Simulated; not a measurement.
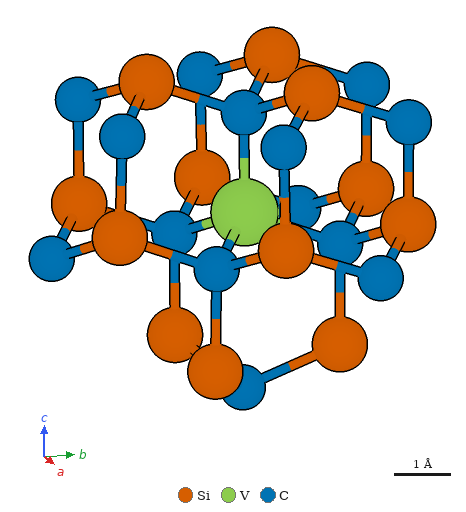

Starting structure of a defect cell of composition Si$_{47}$VC$_{48}$ (cell charge +1). A ball-and-stick model of the atoms within 4.2 Å of the atom that moves most (axes of the cell of the calculation), seen slightly off an axis.

Level of theory: DFT, PBEsol, PAW, plane waves.

(plane-wave cutoff 420 eV; k-point mesh 1 × 1 × 1; mesh shifted by (0.25, 0.25, 0.25); no spin polarisation; atoms relaxed in a fixed cell; force threshold 0.03 eV/Å; at most 80 steps)

```xyz
96
Lattice="9.2342 0.0000 0.0000 0.0000 10.6627 0.0000 0.0000 0.0000 10.0759" Properties=species:S:1:pos:R:3 pbc="T T T"
Si    0.0029    0.0043    5.0527
Si    3.0826    0.0381    5.0257
Si    1.5228    2.6715    5.0324
Si    9.2250    5.3282    5.0425
Si    6.1819   10.6575    5.0435
Si    4.5949    2.6616    5.0670
Si    1.5067    7.9814    5.0184
Si    7.7088    2.6722    5.0515
Si    6.1621    5.3451    5.0241
Si    4.6211    7.9871    5.0336
Si    7.7194    8.0007    5.0066
Si    9.2273    1.7497    2.5449
Si    3.0834    1.7823    2.5234
Si    1.5245    4.4444    2.5234
Si    0.0100    7.0983    2.5186
Si    6.1772    1.7741    2.4857
Si    4.6341    4.4179    2.5211
Si    3.0933    7.1035    2.5477
Si    1.5319    9.7460    2.5184
Si    7.7002    4.4644    2.5189
Si    6.1314    7.1236    2.5145
Si    4.6374    9.7342    2.5065
Si    7.7543    9.7913    2.5185
Si    1.5100    0.9051    7.6049
Si    0.0025    3.5561    7.5182
Si    4.6206    0.8987    7.5253
Si    3.0724    3.5343    7.5554
Si    1.5520    6.2297    7.5823
Si    0.0059    8.8834    7.5808
Si    7.7106    0.9114    7.5442
Si    6.1798    3.5592    7.5588
Si    4.5963    6.2128    7.5328
Si    3.0632    8.8803    7.5178
Si    7.6833    6.1944    7.5423
Si    6.1607    8.8987    7.5270
Si    9.2327   10.6435    0.0049
Si    3.0845    0.0116   10.0356
Si    1.5646    2.7154    0.0195
Si    0.0292    5.3346    0.0021
Si    6.1481    0.0381   10.0759
Si    4.6042    2.6272    0.0490
Si    3.0938    5.3192   10.0746
Si    1.5355    8.0222    0.0107
Si    7.6762    2.6582    0.0082
Si    6.1085    5.3486    0.0041
Si    4.6471    7.9877    0.0367
Si    7.7061    8.0347   10.0679
V     3.1128    5.3369    5.0743
C     0.0004    0.0259    1.8914
C     3.0534   10.6499    1.9238
C     1.5509    2.6722    1.8601
C     9.2252    5.3215    1.8877
C     6.1391   10.6373    1.8793
C     4.6468    2.6367    1.8591
C     3.0657    5.3155    1.8469
C     1.5021    7.9744    1.8959
C     7.6956    2.6811    1.8788
C     6.1428    5.3548    1.8960
C     4.6065    7.9941    1.9018
C     7.6762    7.9666    1.8927
C     0.0107   10.6410    6.9163
C     3.1095   10.6482    6.9317
C     1.5426    2.6457    6.9470
C     9.2288    5.2849    6.9380
C     6.1975   10.6433    6.9310
C     4.6335    2.6957    6.9328
C     3.0801    5.3319    6.8943
C     1.5250    7.9940    6.9334
C     7.7210    2.6708    6.9406
C     6.1535    5.3021    6.9173
C     4.6231    7.9987    6.9074
C     7.6771    7.9857    6.8828
C     9.2198    1.7732    4.4419
C     3.0854    1.7770    4.4021
C     1.5582    4.4239    4.3965
C     0.0293    7.0955    4.3932
C     6.1493    1.7687    4.3930
C     4.6040    4.4500    4.3921
C     3.1146    7.1033    4.4033
C     1.5497    9.7870    4.3999
C     7.7602    4.4669    4.3879
C     6.1552    7.0974    4.4201
C     4.6299    9.7532    4.4244
C     7.7113    9.7476    4.4254
C     1.5235    0.9066    9.4690
C     9.2286    3.5539    9.4853
C     4.6316    0.8768    9.4177
C     3.0870    3.5722    9.4250
C     1.5645    6.2123    9.4553
C     0.0191    8.8657    9.4089
C     7.7412    0.9031    9.4532
C     6.1429    3.5414    9.4633
C     4.6091    6.2020    9.4580
C     3.1066    8.8917    9.4254
C     7.6882    6.2142    9.4504
C     6.1465    8.8511    9.4510
```

### Predict the outcome.

The atom that moves furthest is V48 (0.086 Å roughly along [−1 0 −2]). Largest moves by element: V 0.086 Å, C 0.071 Å, Si 0.068 Å. The lattice vectors keep their values. Near-neighbour distances that change, for instance: V48–C67 1.820 → 1.924 Å, Si28–C64 1.932 → 1.879 Å, Si18–C79 1.856 → 1.908 Å, V48–C78 1.864 → 1.916 Å. Bond angles that change, for instance: Si17–C78–V48 112.8° → 106.9°, C67–V48–C78 112.3° → 108.0°, C75–V48–C78 106.9° → 110.8°. After 4 geometry steps the energy has fallen by 1.655 eV per cell of the calculation. The largest force component goes from 2 to 0.018 eV/Å.

After the run, drawn alike:

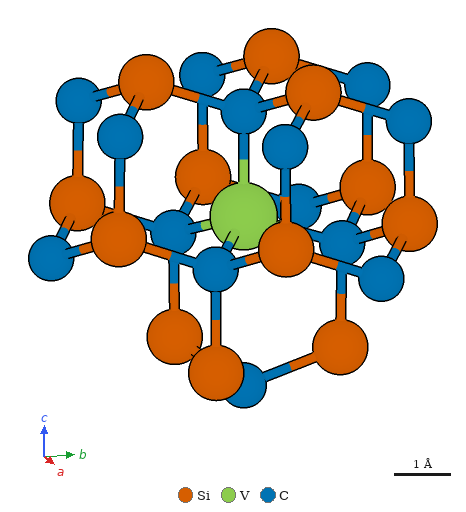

Limits of the set-up: the cell is charged, on a uniform background, and energies carry no finite-size correction.

Run time: a run of the PBEsol relaxation behind this (96 atoms in its input) took 48 s (wall time) on 7 threads of Arm Neoverse V2. The command was `dft run in.yaml --threads 7 --pin off --max-ram 13300MiB --runs-dir r --events-out ev --progress --plain`. The host was shared, so the time is rough. The program was a development build.
